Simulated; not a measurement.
# Li2O (111) on ZrC(111): work function and capacitance, part 3 of 4

How does Li2O (111) on ZrC(111) act as a gate dielectric or work-function layer?

Plane-wave DFT, PBEsol, built-in PAW.

So far, work function, upper face (eV): step 2 (the bare metal) 4.50; step 3 (10 atoms, units 1) 2.94.

## Step 6: Film on the metal, relaxed, 13 atoms, units 2

System of this step: 2 units of Li2O (111) on ZrC(111). The cell holds 13 atoms: 4 Zr, 3 C, 4 Li and 2 O. Cell: a = 3.267 Å, b = 3.267 Å, c = 32.799 Å, α = 90.0°, β = 90.0°, γ = 120.0°. Regions: metal, 7 atoms (4 Zr and 3 C); film, 6 atoms (4 Li and 2 O). Vacuum lies along c.

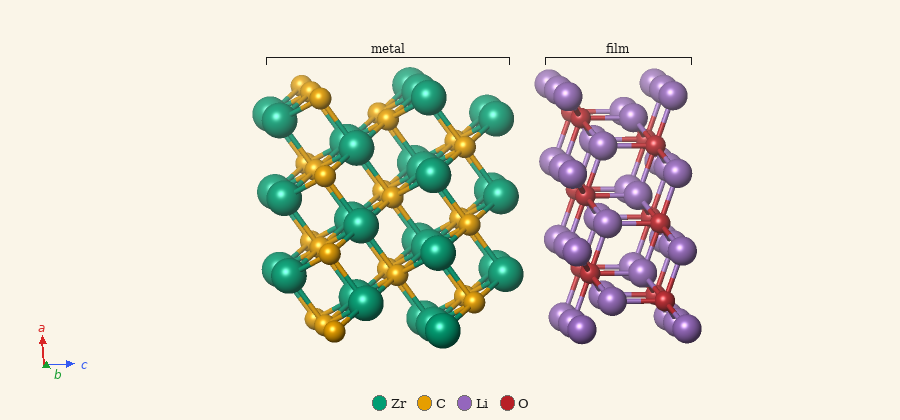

The cell of this step (zirconium teal, carbon orange, lithium purple, oxygen red). Bonds to atoms that aren't drawn are left out. 3×2×1 cells are drawn. Some periodic images of atoms are drawn too.

The next thickness, treated alike, to see whether the work function has settled and what the added layers screen.

Input file input.yaml:

```yaml
crystal:
  lattice:
    - [3.26683333, 0.0, 0.0]
    - [-1.63341666, 2.82916065, 0.0]
    - [0.0, 0.0, 32.7994529757]
  atoms:
    - { symbol: Zr, position: [0.66666667, 0.33333333, 0.2743948201] }
    - { symbol: C, position: [0.0, 0.0, 0.3163325908] }
    - { symbol: Zr, position: [0.33333333, 0.66666667, 0.3582703614] }
    - { symbol: C, position: [0.66666667, 0.33333333, 0.400208132] }
    - { symbol: Zr, position: [0.0, 0.0, 0.4421459026] }
    - { symbol: C, position: [0.33333333, 0.66666667, 0.4840836732] }
    - { symbol: Zr, position: [0.66666667, 0.33333333, 0.5260214438] }
    - { symbol: Li, position: [3.3e-09, 0.9999999967, 0.6036202989] }
    - { symbol: O, position: [0.6666666633, 0.3333333367, 0.6239511124] }
    - { symbol: Li, position: [0.3333333333, 0.6666666667, 0.6442819259] }
    - { symbol: Li, position: [0.6666666633, 0.3333333367, 0.6849435529] }
    - { symbol: O, position: [0.3333333333, 0.6666666667, 0.7052743664] }
    - { symbol: Li, position: [3.3e-09, 0.9999999967, 0.7256051799] }
kpoints:
  mp_grid: { grid: [12, 12, 1] }
hamiltonian:
  xc: pbesol
scf:
  occupations: { method: fermi_dirac, width: 0.1 }
  convergence: { dr2_threshold: 1.0e-09 }
efield:
  axis: 3
  dipole_correction: true
  ramp_position: 0.97
  ramp_width: 0.06
relax:
  f_tol: 0.01
  max_steps: 90
  constraints: [{ sites: [0, 1, 2] }]
output:
  dos: { projected: true, e_range: [-8, 6] }
  bader: true
  write_potential: true
  write_density: true
  volumetric_format: npy
  elf: true
```

Command:

```bash
$ dft run input.yaml --threads 4 --pin off --max-ram 8192MiB --backend cpu --events-out ev --progress --plain --runs-dir out
```

Numbers of over 12 decimals in the logs are rounded to 6 here.

Output:

```text
[...]
Crystal: 13 atoms, lattice volume = 303.146 Å³
Basis set: ecut = 420 eV, 6049 PW (Γ), exchange–correlation on 48×48×450 points (8 copies of the dense FFT grid, shifted against one another)
Bands: 55, of which v1, the nominal top of the filled ones, is band 42 counted from 1 (41 counted from 0)
Symmetry: 6 space group operations
[...]
k-points: 19 of 144 (time reversal used)
[...]
SCF iter   1: F=—  HF=-19197.470957 eV  |F-HF|=—  |Δ(HF+E_count)|=         —  Δρ=7.86e-3  dr2=1.27e0  ethr=1.77e-3  p=0.124 e·Å  D=7.39e-2 V/Å  ΔV_dip=-2.42 eV  dr2_dipole=2.07e-1  V_vac-E_F(+/−)=2.27/4.69 eV  ⟨swp⟩=9.3  Hψ=4822  notcnv=0  defer=11
[...]
SCF iter  14: F=-19197.395426 eV  HF=-19197.395426 eV  |F-HF|=9.64e-10  |Δ(HF+E_count)|=   3.53e-9  Δρ=4.80e-7  dr2=9.51e-10  ethr=1.19e-12  p=0.136 e·Å  D=8.09e-2 V/Å  ΔV_dip=-2.65 eV  dr2_dipole=4.66e-11  V_vac-E_F(+/−)=1.74/4.40 eV  ⟨swp⟩=11.9  Hψ=6424  notcnv=0
SCF 1 converged in 14 iterations: F = -19197.395426 eV  dr2 = 9.51e-10
[...]
relax step   1: F+E_penalty+E_count = -19197.39542595 eV  Δ(F+E_penalty+E_count) = +0.000e0 eV  max|allowed force component| = 1.500e0 eV/Å  Δτ_max = 0.0000 Å  (14 SCF iters, accepted)
[...]
SCF iter  14: F=-19197.582834 eV  HF=-19197.582834 eV  |F-HF|=2.55e-9  |Δ(HF+E_count)|=   4.94e-9  Δρ=3.00e-7  dr2=3.32e-10  ethr=1.19e-12  p=0.116 e·Å  D=6.93e-2 V/Å  ΔV_dip=-2.27 eV  dr2_dipole=2.00e-11  V_vac-E_F(+/−)=2.13/4.40 eV  ⟨swp⟩=13.1  Hψ=6184  notcnv=0
SCF 2 converged in 14 iterations: F = -19197.582834 eV  dr2 = 3.32e-10
relax step   2: F+E_penalty+E_count = -19197.58283441 eV  Δ(F+E_penalty+E_count) = -1.874e-1 eV  max|allowed force component| = 9.758e-1 eV/Å  Δτ_max = 0.1908 Å  (14 SCF iters, accepted)
SCF iter   1: F=—  HF=-19197.806078 eV  |F-HF|=—  |Δ(HF+E_count)|=         —  Δρ=9.64e-3  dr2=2.62e0  ethr=3.10e-3  p=0.116 e·Å  D=6.93e-2 V/Å  ΔV_dip=-2.27 eV  dr2_dipole=6.27e-1  V_vac-E_F(+/−)=2.20/4.47 eV  ⟨swp⟩=4.3  Hψ=2862  notcnv=0  defer=11
[...]
SCF iter  15: F=-19197.636849 eV  HF=-19197.636849 eV  |F-HF|=4.91e-10  |Δ(HF+E_count)|=   2.28e-9  Δρ=3.14e-7  dr2=2.78e-10  ethr=1.19e-12  p=0.129 e·Å  D=7.68e-2 V/Å  ΔV_dip=-2.52 eV  dr2_dipole=8.26e-15  V_vac-E_F(+/−)=1.88/4.40 eV  ⟨swp⟩=8.1  Hψ=5492  notcnv=0
SCF 3 converged in 15 iterations: F = -19197.636849 eV  dr2 = 2.78e-10
relax step   3: F+E_penalty+E_count = -19197.63684872 eV  Δ(F+E_penalty+E_count) = -5.401e-2 eV  max|allowed force component| = 4.748e-1 eV/Å  Δτ_max = 0.1945 Å  (15 SCF iters, accepted)
[...]
relax step   4: F+E_penalty+E_count = -19197.68965215 eV  Δ(F+E_penalty+E_count) = -5.280e-2 eV  max|allowed force component| = 2.090e-1 eV/Å  Δτ_max = 0.1924 Å  (18 SCF iters, accepted)
[...]
relax step   5: F+E_penalty+E_count = -19197.73625281 eV  Δ(F+E_penalty+E_count) = -4.660e-2 eV  max|allowed force component| = 2.010e-1 eV/Å  Δτ_max = 0.1985 Å  (22 SCF iters, accepted)
[...]
relax step   6: F+E_penalty+E_count = -19197.77099480 eV  Δ(F+E_penalty+E_count) = -3.474e-2 eV  max|allowed force component| = 1.549e-1 eV/Å  Δτ_max = 0.1945 Å  (25 SCF iters, accepted)
[...]
relax step   7: F+E_penalty+E_count = -19197.78101831 eV  Δ(F+E_penalty+E_count) = -1.002e-2 eV  max|allowed force component| = 1.210e-1 eV/Å  Δτ_max = 0.1942 Å  (25 SCF iters, accepted)
[...]
relax step   8: F+E_penalty+E_count = -19197.78301237 eV  Δ(F+E_penalty+E_count) = -1.994e-3 eV  max|allowed force component| = 8.548e-2 eV/Å  Δτ_max = 0.0465 Å  (13 SCF iters, accepted)
[...]
relax step   9: F+E_penalty+E_count = -19197.78360556 eV  Δ(F+E_penalty+E_count) = -5.932e-4 eV  max|allowed force component| = 3.949e-2 eV/Å  Δτ_max = 0.0100 Å  (11 SCF iters, accepted)
SCF iter   1: F=—  HF=-19197.784165 eV  |F-HF|=—  |Δ(HF+E_count)|=         —  Δρ=2.45e-4  dr2=2.15e-3  ethr=1.79e-4  p=0.119 e·Å  D=7.10e-2 V/Å  ΔV_dip=-2.33 eV  dr2_dipole=2.01e-3  V_vac-E_F(+/−)=2.06/4.39 eV  ⟨swp⟩=1.6  Hψ=1385  notcnv=0  defer=5
[...]
SCF iter  11: F=-19197.783850 eV  HF=-19197.783850 eV  |F-HF|=1.60e-10  |Δ(HF+E_count)|=  1.42e-10  Δρ=1.11e-7  dr2=2.30e-10  ethr=1.19e-12  p=0.119 e·Å  D=7.10e-2 V/Å  ΔV_dip=-2.33 eV  dr2_dipole=5.69e-11  V_vac-E_F(+/−)=2.06/4.39 eV  ⟨swp⟩=9.9  Hψ=5697  notcnv=0
SCF 10 converged in 11 iterations: F = -19197.783850 eV  dr2 = 2.30e-10
relax step  10: F+E_penalty+E_count = -19197.78385026 eV  Δ(F+E_penalty+E_count) = -2.447e-4 eV  max|allowed force component| = 2.667e-3 eV/Å  Δτ_max = 0.0047 Å  (11 SCF iters, accepted)
[...]
SCF converged after 11 iterations
Free energy (F): -19197.783850 eV
[...]
Internal energy: -19197.591749 eV  (E = F + TS)
E sigma→0 (E₀):  -19197.687800 eV
Entropy (-TS):   -0.192101 eV (-14.777 meV/atom)
Fermi energy:    4.465037 eV
Dipole field:    D = 0.070981 V/Å  (p = 0.118914 e·Å, saw-weighted, corrected)
Work function:   Φ+ = 2.0585 eV   Φ− = 4.3868 eV
[...]
--- Forces (eV/Å), atoms counted from 1 ---
  atom   1  Zr     0.00000000     0.00000000     2.19234463
  atom   2  C     -0.00000000    -0.00000000    -1.69785162
  atom   3  Zr    -0.00000000    -0.00000000    -0.49300330
  atom   4  C      0.00000000    -0.00000000     0.00072009
  atom   5  Zr    -0.00000000     0.00000000    -0.00120648
  atom   6  C      0.00000000    -0.00000000     0.00147093
  atom   7  Zr     0.00000000     0.00000000    -0.00184720
  atom   8  Li     0.00000000     0.00000000    -0.00091951
  atom   9  O      0.00000000    -0.00000000    -0.00075686
  atom  10  Li    -0.00000000    -0.00000000    -0.00060675
  atom  11  Li    -0.00000000     0.00000000     0.00266740
  atom  12  O     -0.00000000     0.00000000    -0.00068519
  atom  13  Li     0.00000000    -0.00000000    -0.00034152
  max |Σ_I F_I| component: 1.54e-5 eV/Å
--- Band table (eV; the first three rows and the last of 19) ---
  k-point 0: bands = [... 38 lower, 3.4533, 3.4533, 3.9341, 4.3415, 4.7538, 5.4367, 5.4367, 5.6712, ... 9 higher]
  k-point 1: bands = [... 38 lower, 3.0229, 3.3949, 3.9640, 4.4631, 4.7776, 5.0603, 5.5377, 5.5794, ... 9 higher]
  k-point 2: bands = [... 38 lower, 2.5100, 3.2537, 3.8736, 4.3341, 4.6939, 4.8325, 5.2503, 5.8766, ... 9 higher]
  k-point 18: bands = [... 38 lower, 1.8774, 2.0651, 4.1121, 4.4467, 4.7261, 4.8882, 6.9604, 7.2886, ... 9 higher]
--- Relaxed structure (10 steps of the walk, 10 accepted, 0 SCFs on fresh bases) ---
  F+E_penalty+E_count = -19197.78385026 eV   max|allowed force component| = 2.667e-3 eV/Å
  atoms:
    - { symbol: Zr, position: [0.666667, 0.333333, 0.274395] }
    - { symbol: C, position: [-2.99876764349829e-17, 1.7080354292608513e-17, 0.316333] }
    - { symbol: Zr, position: [0.333333, 0.666667, 0.3582703614] }
    - { symbol: C, position: [0.666667, 0.333333, 0.399639] }
[...]
- { symbol: C, position: [0.333333, 0.666667, 0.484193] }
    - { symbol: Zr, position: [0.666667, 0.333333, 0.519386] }
    - { symbol: Li, position: [-1.1102230246251565e-16, 1.0, 0.582974] }
    - { symbol: O, position: [0.666667, 0.333333, 0.596538] }
    - { symbol: Li, position: [0.333333, 0.666667, 0.617404] }
    - { symbol: Li, position: [0.666667, 0.333333, 0.658350] }
    - { symbol: O, position: [0.333333, 0.666667, 0.676892] }
    - { symbol: Li, position: [-1.1102230246251565e-16, 1.0, 0.698088] }
--- Bader charges: 13 sites ---
  site symbol  charge [e]  shift [e]
     0     Zr      1.0112     0.0007
     1      C     -1.9109     0.0014
     2     Zr      1.8132     0.0013
     3      C     -1.8993     0.0013
     4     Zr      1.7910     0.0012
     5      C     -1.8995     0.0011
     6     Zr      1.1579     0.0006
     7     Li      0.8165     0.0009
     8      O     -1.6771     0.0018
     9     Li      0.8474     0.0010
    10     Li      0.8494     0.0010
    11      O     -1.7660     0.0019
    12     Li      0.8661     0.0008
  estimated error of the sums over rays = 7.0e-4 e
```

Wall time 5.5 min (4 threads of Intel Xeon at 2.50GHz (Skylake/Cascade Lake), shared host); peak memory 1 GiB.

The steps of the relaxation:

```csv
step,energy less that of the first step (eV),largest force component (eV/Å)
1,0.0000,1.5002
2,-0.1874,0.9758
3,-0.2414,0.4748
4,-0.2942,0.2090
5,-0.3408,0.2010
6,-0.3756,0.1549
7,-0.3856,0.1210
8,-0.3876,0.0855
9,-0.3882,0.0395
10,-0.3884,0.0027
```

Forces are held to the 6 operations that the run works with; a distortion that breaks them can't arise in this run.

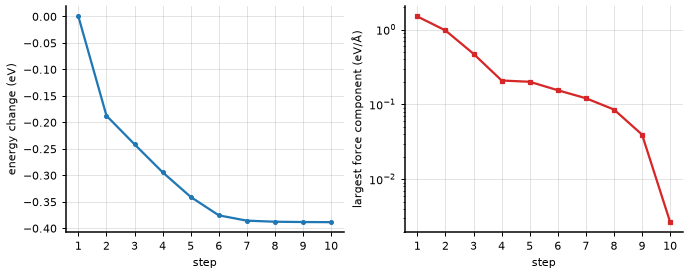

Energy and largest force along the relaxation.

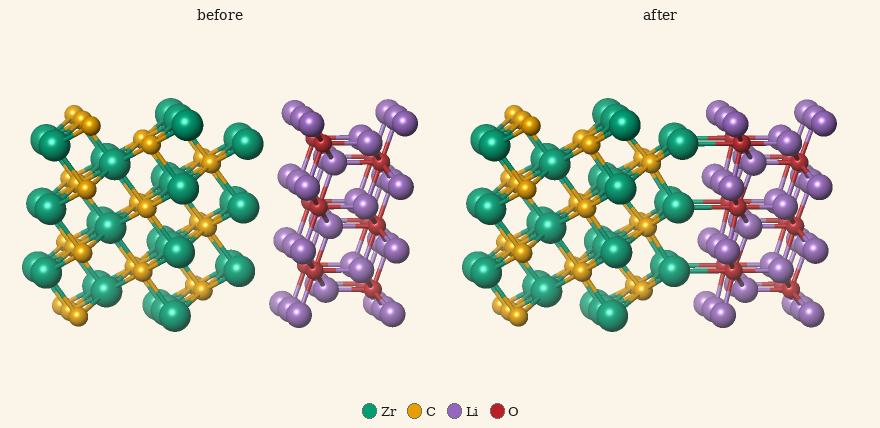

The structure before and after the relaxation, drawn at the same scale. Bonds to atoms that aren't drawn are left out.

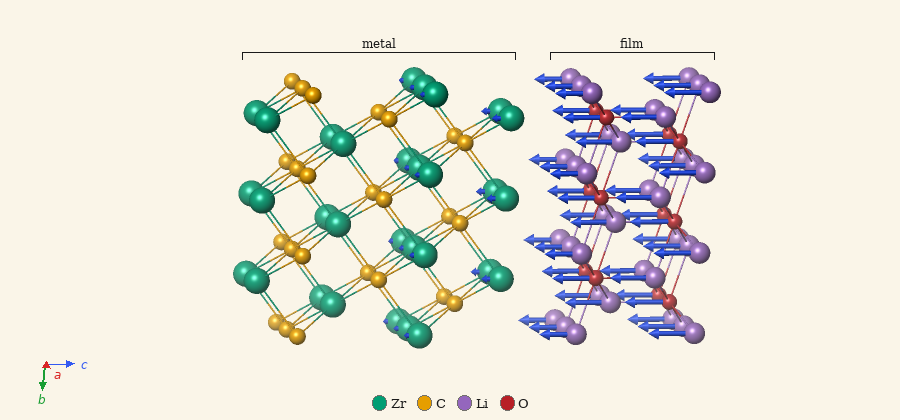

Displacements in the relaxation, exaggerated; the longest in the cell stands for 0.93 Å. Bonds to atoms that aren't drawn are left out. 2×3×1 cells are drawn. Some periodic images of atoms are drawn too.

The atoms that moved most (Å):

```csv
atom,dx,dy,dz,length
O12,0.000,0.000,-0.931,0.931
Li13,0.000,0.000,-0.903,0.903
O9,0.000,0.000,-0.899,0.899
Li10,0.000,0.000,-0.882,0.882
Li11,0.000,0.000,-0.872,0.872
Li8,0.000,0.000,-0.677,0.677
Zr7,0.000,0.000,-0.218,0.218
Zr5,0.000,0.000,-0.116,0.116
```

This step gave:

```
energy at zero smearing        : -19197.6878 eV
work function, upper face      : 2.059 eV
work function, lower face      : 4.387 eV
dipole along the normal        : 0.1189 e·Å
step between the vacuum levels : -2.328 eV
```

The density of states has structure finer than the step of the table below, so its rows give means over 0.5 eV, whole bins alone (the curve runs from -8 to 2 eV). Peaks (eV: height): -4.04: 19.2, -3.89: 22.5, -3.02: 13.4, -2.67: 17.9, -2.56: 13.7, -2.46: 14.1, 0.39: 17.8.

Table of density of states by energy, zero at the Fermi level; means over each step:

```csv
energy (eV),density of states (states/eV a cell)
-6.5,0
-6.0,2.33
-5.5,3.91
-5.0,7.54
-4.5,6.42
-4.0,11.1
-3.5,3.58
-3.0,8.05
-2.5,11.3
-2.0,4.45
-1.5,1.26
-1.0,2.05
-0.5,2.57
0.0,6.65
0.5,4.91
1.0,1.53
1.5,2.75
```

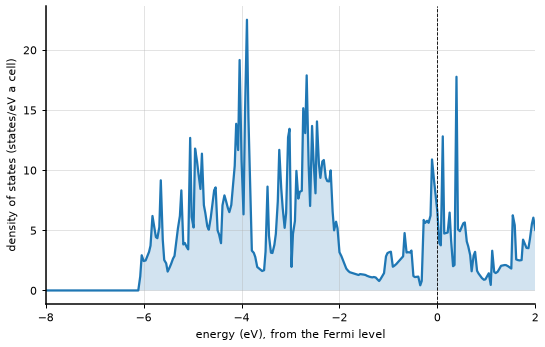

Density of states against energy.

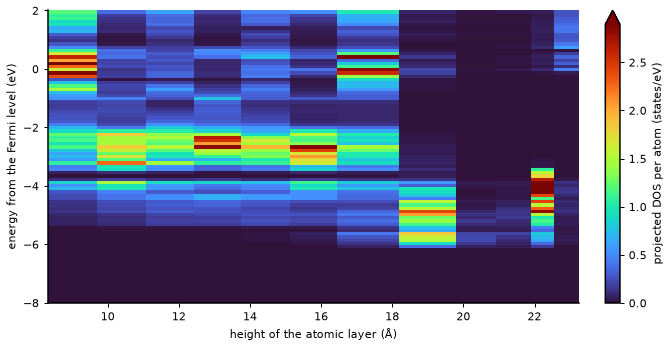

Projected DOS per atom over height of the atomic layer and energy from the Fermi level. Layers: Zr C Zr C Zr C Zr LiO Li Li O Li from below.

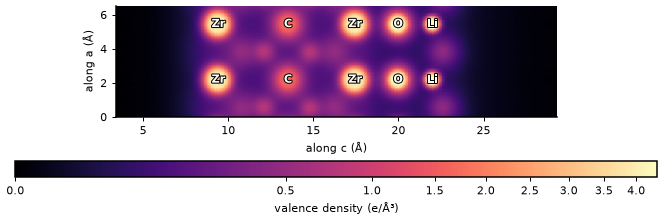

Valence density in the ca plane at fractional y = 0.333, with atoms of Zr and C and O and Li within 0.2 Å of it. It is the smooth field of the valence electrons, not physical close to the nuclei. The colour scale is stretched toward low values. The far vacuum is left out of the map.

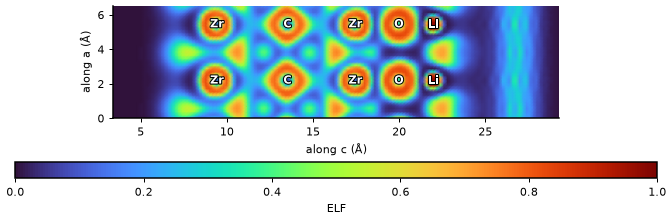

ELF in the ca plane at fractional y = 0.333, with atoms of Zr and C and O and Li within 0.2 Å of it. It is the smooth field of the valence electrons, not physical close to the nuclei. The far vacuum is left out of the map.

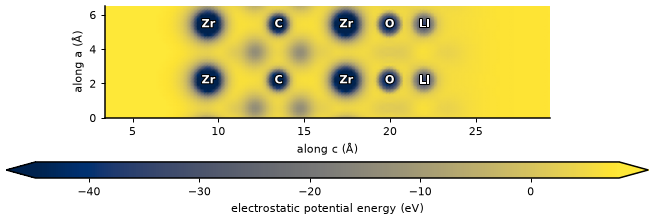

Electrostatic potential energy in the ca plane at fractional y = 0.333, with atoms of Zr and C and O and Li within 0.2 Å of it. With pseudopotentials it is smooth inside the atoms' cores, unlike the true potential. The far vacuum is left out of the map.

The relaxation took 10 steps and lowered the energy by 0.39 eV; the largest force on the free atoms ends at 0.0027 eV/Å.

The work function is now 2.06 eV, -2.44 eV from the bare metal.

## Step 7: Atoms held, 13 atoms, units 2, field 0.1 V/Å

Input file input.yaml:

```yaml
crystal:
  lattice:
    - [3.2668333279, -2.9e-09, 0.0]
    - [-1.6334166614, 2.8291606533, 0.0]
    - [0.0, 0.0, 32.7994529757]
  atoms:
    - { symbol: Zr, position: [0.6666666667, 0.3333333333, 0.2743948201] }
    - { symbol: C, position: [0.0, 0.0, 0.3163325908] }
    - { symbol: Zr, position: [0.3333333333, 0.6666666667, 0.3582703614] }
    - { symbol: C, position: [0.6666666667, 0.3333333333, 0.3996389924] }
    - { symbol: Zr, position: [0.0, 0.0, 0.4386238777] }
    - { symbol: C, position: [0.3333333333, 0.6666666667, 0.4841932313] }
    - { symbol: Zr, position: [0.6666666667, 0.3333333333, 0.5193856855] }
    - { symbol: Li, position: [0.0, 1.0, 0.5829741212] }
    - { symbol: O, position: [0.6666666667, 0.3333333333, 0.5965375332] }
    - { symbol: Li, position: [0.3333333333, 0.6666666667, 0.6174035254] }
    - { symbol: Li, position: [0.6666666667, 0.3333333333, 0.658350107] }
    - { symbol: O, position: [0.3333333333, 0.6666666667, 0.6768918096] }
    - { symbol: Li, position: [0.0, 1.0, 0.69808811] }
kpoints:
  mp_grid: { grid: [12, 12, 1] }
hamiltonian:
  xc: pbesol
scf:
  occupations: { method: fermi_dirac, width: 0.1 }
  convergence: { dr2_threshold: 1.0e-10 }
efield:
  axis: 3
  dipole_correction: true
  ramp_position: 0.9414
  ramp_width: 0.0754
  amplitude: 0.1
output:
  write_potential: true
  write_density: true
  volumetric_format: npy
```

Output:

```text
[...]
Crystal: 13 atoms, lattice volume = 303.146 Å³
Basis set: ecut = 420 eV, 6049 PW (Γ)
Bands: 55, of which v1, the nominal top of the filled ones, is band 42 counted from 1 (41 counted from 0)
Symmetry: 6 space group operations
[...]
k-points: 19 of 144 (time reversal used)
[...]
k-point 0: bands = [... 38 lower, 3.4493, 3.4493, 3.9127, 4.3598, 4.7471, 5.4326, 5.4326, 5.6704, ... 9 higher]
  k-point 1: bands = [... 38 lower, 3.0183, 3.3908, 3.9454, 4.4811, 4.7702, 5.0560, 5.5331, 5.5753, ... 9 higher]
  k-point 2: bands = [... 38 lower, 2.5058, 3.2496, 3.8617, 4.3269, 4.6890, 4.8495, 5.2427, 5.8682, ... 9 higher]
  k-point 18: bands = [... 38 lower, 1.8734, 2.0605, 4.1081, 4.4427, 4.7221, 4.8832, 6.9562, 7.2815, ... 9 higher]
[key lines of the parts left out:]
SCF converged after 26 iterations
Free energy (F): -19197.801012 eV
Fermi energy:    4.460685 eV
Dipole field:    D = 0.132326 V/Å  (p = 0.221683 e·Å, saw-weighted, corrected)
```

It took 58 s on 4 threads; peak memory 0.93 GiB; 3.2 min of CPU time.

The dipole is 0.222 e·Å.

## Step 8: Single point, 13 atoms, units 2, field -0.1 V/Å

Changes to input.yaml since step 7:

```diff
@@ -31,3 +31,3 @@
   ramp_width: 0.0754
-  amplitude: 0.1
+  amplitude: -0.1
 output:
```

Output:

```text
[...]
Crystal: 13 atoms, lattice volume = 303.146 Å³
Basis set: ecut = 420 eV, 6049 PW (Γ)
Bands: 55, of which v1, the nominal top of the filled ones, is band 42 counted from 1 (41 counted from 0)
Symmetry: 6 space group operations
[...]
k-points: 19 of 144 (time reversal used)
[...]
k-point 0: bands = [... 38 lower, 3.3578, 3.3578, 3.8558, 4.2253, 4.6611, 5.3412, 5.3412, 5.5669, ... 9 higher]
  k-point 1: bands = [... 38 lower, 2.9278, 3.2994, 3.8829, 4.3473, 4.6856, 4.9649, 5.4421, 5.4839, ... 9 higher]
  k-point 2: bands = [... 38 lower, 2.4146, 3.1583, 3.7858, 4.2417, 4.5990, 4.7181, 5.1582, 5.7852, ... 9 higher]
  k-point 18: bands = [... 38 lower, 1.7819, 1.9700, 4.0166, 4.3510, 4.6305, 4.7934, 6.8650, 7.1961, ... 9 higher]
[key lines of the parts left out:]
SCF converged after 30 iterations
Free energy (F): -19197.777247 eV
Fermi energy:    4.369787 eV
Dipole field:    D = 0.009188 V/Å  (p = 0.015392 e·Å, saw-weighted, corrected)
```

It took 67 s on 4 threads; peak memory 0.93 GiB.

The dipole is 0.0154 e·Å.

(Continued in part 4 of 4.)

[Logs are printed without paths, hosts, clocks, repeated set-up lines and the standing remarks that a program may print on its own settings, such as how far it seeks lower states.]

[Hosts, paths, dates, database ids (printed as entryN), source tags and the programs' standing remarks are cut or masked in the printed files.]

[Maps of the electrostatic potential energy from the program leave out the sawtooth potential of an applied field or a dipole correction, so their vacuum need not be flat; planar profiles and work functions include it.]
